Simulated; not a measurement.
# Cl3F2HW: molecular dynamics, part 2 of 2

Purpose: to follow the molecule's vibrations and see whether its bonds hold. The start is relaxed first. Runs: 40 steps of 4 fs at constant energy (fourth-order Milne integrator), with velocities drawn for 300 K; 40 steps of 3 fs under a Nosé-Hoover thermostat at 100 K; 166 steps of 1 fs at constant energy, with velocities drawn for 400 K.

RHF/def2-SVP. Earlier steps stand in the parts before.

## 9. The log goes on: dynamics from the start

The log, continued, cut to the lines that bear on the results:

```text
md step    84: t =    84.00 fs  T =   229.5 K  F+E_penalty+E_count = -44731.13116371 eV  E_kin = 0.148301 eV  conserved = -44730.98286266 eV  (46 SCF iters)
[...]
md step   104: t =   104.00 fs  T =    75.7 K  F+E_penalty+E_count = -44731.03165133 eV  E_kin = 0.048938 eV  conserved = -44730.98271327 eV  (46 SCF iters)
[...]
md step   124: t =   124.00 fs  T =   239.7 K  F+E_penalty+E_count = -44731.13784531 eV  E_kin = 0.154942 eV  conserved = -44730.98290296 eV  (49 SCF iters)
[...]
md step   144: t =   144.00 fs  T =   198.6 K  F+E_penalty+E_count = -44731.11125016 eV  E_kin = 0.128359 eV  conserved = -44730.98289142 eV  (47 SCF iters)
[...]
md step   164: t =   164.00 fs  T =   269.4 K  F+E_penalty+E_count = -44731.15716092 eV  E_kin = 0.174096 eV  conserved = -44730.98306506 eV  (48 SCF iters)
[...]
md step   165: t =   165.00 fs  T =   261.8 K  F+E_penalty+E_count = -44731.15221719 eV  E_kin = 0.169175 eV  conserved = -44730.98304258 eV  (47 SCF iters)
[...]
md step   166: t =   166.00 fs  T =   250.3 K  F+E_penalty+E_count = -44731.14480429 eV  E_kin = 0.161798 eV  conserved = -44730.98300591 eV  (47 SCF iters)
Total energy: -44731.14480429 eV, -1643.8392516987 hartree
Atom 0 at    -0.164970     0.099379    -0.103548 Å, force    -0.006138    -0.402803    -0.905586 eV/Å
Atom 1 at     0.118732     0.122906     1.714961 Å, force     0.019440     0.098720     0.113987 eV/Å
Atom 2 at     1.471935    -0.212751     0.083610 Å, force    -0.204496    -0.064751    -0.029780 eV/Å
Atom 3 at     0.106694     2.360232    -0.077231 Å, force    -0.067990    -0.367167    -0.118772 eV/Å
Atom 4 at    -2.449299    -0.239030     0.346863 Å, force     0.437120     0.213786    -0.186118 eV/Å
Atom 5 at    -0.115582    -1.764241    -0.160372 Å, force     0.210618     0.483416    -0.192935 eV/Å
Atom 6 at     0.366856     0.078053    -2.389791 Å, force    -0.388555     0.038799     1.319204 eV/Å
Dipole moment:     0.154829     0.324328    -0.197839 e Å
```

It took 6.5 min on 2 threads of Arm Neoverse V1, shared host; peak memory 0.29 GiB.

## 10. Frames and traces

The trajectory, every 9 steps (energies from step 0):

```csv
time (fs),T (K),potential energy change (meV/atom),total energy change (meV/atom)
0.0,400,0.0,0.00
9.0,234,15.4,0.05
18.0,136,24.4,0.05
27.0,145,23.6,0.04
36.0,202,18.3,0.04
45.0,313,8.1,0.02
54.0,171,21.2,0.04
63.0,80,29.6,0.05
72.0,191,19.3,0.03
81.0,222,16.4,0.05
90.0,238,15.0,0.03
99.0,128,25.1,0.04
108.0,103,27.4,0.06
117.0,245,14.4,0.02
126.0,232,15.5,0.04
135.0,222,16.5,0.04
144.0,199,18.6,0.04
153.0,182,20.1,0.05
162.0,272,11.9,0.02
166.0,250,13.8,0.02
```

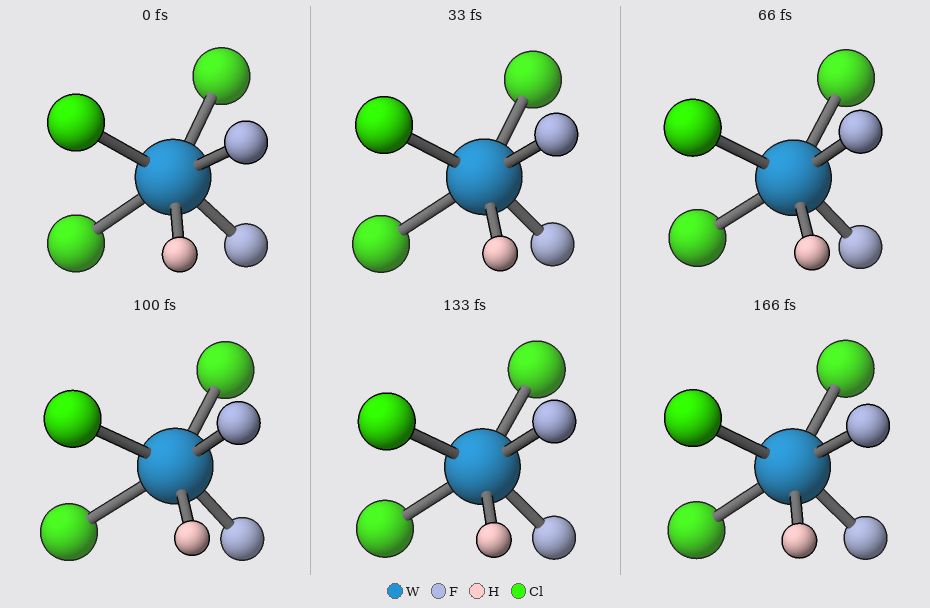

Six frames of the run, seen from a free direction. Sticks join atoms within a bonding distance in each frame.

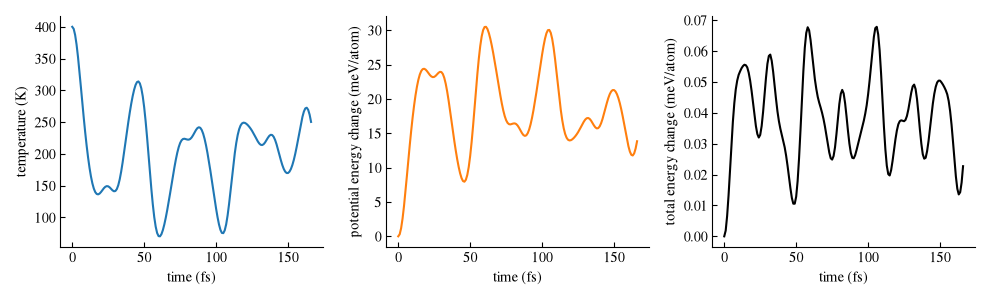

Time series of the run, each on its own scale.

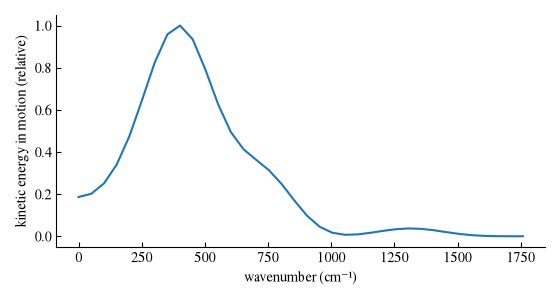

Power spectrum of the mass-weighted velocities; a run of 166 fs resolves no finer than about 400 cm⁻¹.

Maxima of the velocity power spectrum (cm⁻¹, relative height; resolution about 400 cm⁻¹): 400 (100).

## 11. Positions and forces

Positions (Å) and forces (eV/Å):

```xyz
7
time_fs=21.0 T=143 dE=0.1663
W    -0.164    0.069   -0.092    1.287    1.627    0.070
F    -0.007    0.210    1.759   -0.103    0.098   -0.295
H     1.432   -0.318    0.277   -0.241    0.292   -0.192
Cl    0.204    2.442   -0.118   -0.208   -1.805    0.042
Cl   -2.386   -0.243    0.268   -0.487   -0.160    0.083
F    -0.014   -1.771   -0.210   -0.235   -0.061   -0.074
Cl    0.218    0.123   -2.342   -0.013    0.009    0.366
7
time_fs=42.0 T=291 dE=0.0707
W    -0.152    0.077   -0.092    0.191   -0.168   -0.129
F    -0.046    0.277    1.737    0.234   -0.052    0.397
H     1.466   -0.270    0.270   -0.419   -0.062   -0.125
Cl    0.186    2.362   -0.137   -0.050   -0.510    0.044
Cl   -2.392   -0.258    0.300   -0.236   -0.013   -0.096
F    -0.082   -1.797   -0.266    0.206    0.900    0.151
Cl    0.236    0.152   -2.316    0.074   -0.095   -0.243
7
time_fs=62.0 T=74 dE=0.2112
W    -0.144    0.087   -0.092   -1.313   -0.639    1.146
F    -0.040    0.325    1.766    0.266   -0.426   -0.447
H     1.433   -0.333    0.237    0.074    0.160    0.166
Cl    0.167    2.247   -0.151    0.372    2.365   -0.037
Cl   -2.424   -0.274    0.322    0.287    0.198   -0.159
F    -0.112   -1.722   -0.301    0.214   -1.429   -0.138
Cl    0.261    0.169   -2.316    0.100   -0.228   -0.532
7
time_fs=83.0 T=226 dE=0.1128
W    -0.160    0.081   -0.076   -0.677   -0.731   -1.408
F     0.015    0.299    1.743   -0.111   -0.077    0.428
H     1.392   -0.288    0.306    0.429   -0.329   -0.130
Cl    0.179    2.334   -0.168   -0.058   -0.127    0.066
Cl   -2.426   -0.272    0.329    0.412    0.061   -0.042
F    -0.096   -1.798   -0.344    0.114    1.337    0.343
Cl    0.296    0.162   -2.357   -0.109   -0.135    0.744
7
time_fs=104.0 T=76 dE=0.2100
W    -0.180    0.065   -0.081    1.032    3.119   -0.496
F     0.053    0.245    1.757   -0.043   -0.037   -0.433
H     1.387   -0.376    0.180    0.337    0.192    0.254
Cl    0.188    2.427   -0.177   -0.278   -1.552    0.192
Cl   -2.391   -0.262    0.330   -0.570   -0.170    0.148
F    -0.067   -1.723   -0.336   -0.328   -1.621   -0.044
Cl    0.320    0.141   -2.328   -0.151    0.069    0.379
7
time_fs=124.0 T=240 dE=0.1038
W    -0.175    0.093   -0.097    0.580   -0.953    0.182
F     0.076    0.193    1.726   -0.039    0.113    0.416
H     1.439   -0.274    0.177   -0.242   -0.093   -0.159
Cl    0.167    2.364   -0.166   -0.171   -0.381    0.247
Cl   -2.403   -0.266    0.342   -0.223   -0.004   -0.018
F    -0.092   -1.804   -0.310   -0.041    1.339    0.353
Cl    0.328    0.125   -2.266    0.137   -0.021   -1.022
7
time_fs=145.0 T=190 dE=0.1359
W    -0.164    0.109   -0.108   -0.292   -1.435    1.097
F     0.094    0.154    1.740    0.015    0.010   -0.336
H     1.472   -0.262    0.105   -0.407    0.191    0.001
Cl    0.130    2.276   -0.127    0.181    1.953    0.087
Cl   -2.441   -0.270    0.353    0.291    0.336   -0.173
F    -0.128   -1.721   -0.227    0.213   -0.971   -0.132
Cl    0.348    0.106   -2.303   -0.002   -0.085   -0.544
7
time_fs=166.0 T=250 dE=0.0969
W    -0.165    0.099   -0.103   -0.006   -0.403   -0.906
F     0.119    0.123    1.715    0.019    0.099    0.114
H     1.472   -0.213    0.084   -0.204   -0.065   -0.030
Cl    0.107    2.360   -0.077   -0.068   -0.367   -0.119
Cl   -2.449   -0.239    0.347    0.437    0.214   -0.186
F    -0.116   -1.764   -0.160    0.211    0.483   -0.193
Cl    0.367    0.078   -2.390   -0.389    0.039    1.319
```

On run 3: The temperature starts at 400 K and averages 202 K in the second half, where it ranges from 75 to 273 K. About half is expected from a start at a minimum: kinetic energy passes into potential energy until both shares match. The total energy strays from its start by at most 0.07 meV/atom, 0.4 % of the mean kinetic energy, so a step of 1 fs is short enough over this time. The bonds all hold.

## 12. Results

What follows sums up all 2 parts.

| quantity | value |
| --- | --- |
| relaxation of the start | 9 moves, 0.698 eV lower |
| run 1: length | 40 steps of 4 fs |
| run 1: temperature, first and last step | 300 and 324226411 K |
| run 1: temperature, second half | mean 207272972 K, from 3936 to 464571234 K |
| run 1: potential energy, second half | +5683 meV/atom from this run's first step |
| run 1: largest change of the total energy | 42902508.60 meV/atom |
| run 1: bonds formed or broken | 8 |
| run 2: length | 40 steps of 3 fs |
| run 2: temperature, first and last step | 100 and 137 K |
| run 2: temperature, second half | mean 78 K, from 31 to 137 K |
| run 2: potential energy, second half | +8 meV/atom from this run's first step |
| run 2: largest change of the conserved energy | 0.60 meV/atom |
| run 2: bonds formed or broken | 0 |
| run 3: length | 166 steps of 1 fs |
| run 3: temperature, first and last step | 400 and 250 K |
| run 3: temperature, second half | mean 202 K, from 75 to 273 K |
| run 3: potential energy, second half | +18 meV/atom from this run's first step |
| run 3: largest change of the total energy | 0.07 meV/atom |
| run 3: bonds formed or broken | 0 |

In words: Mean temperatures of the second halves: none that means anything (unstable run), 78 K, 202 K. Bonds changed in run 1 (an artefact of the unstable or too long step). A run of 166 fs with 7 atoms shows the motion but fixes no equilibrium value.
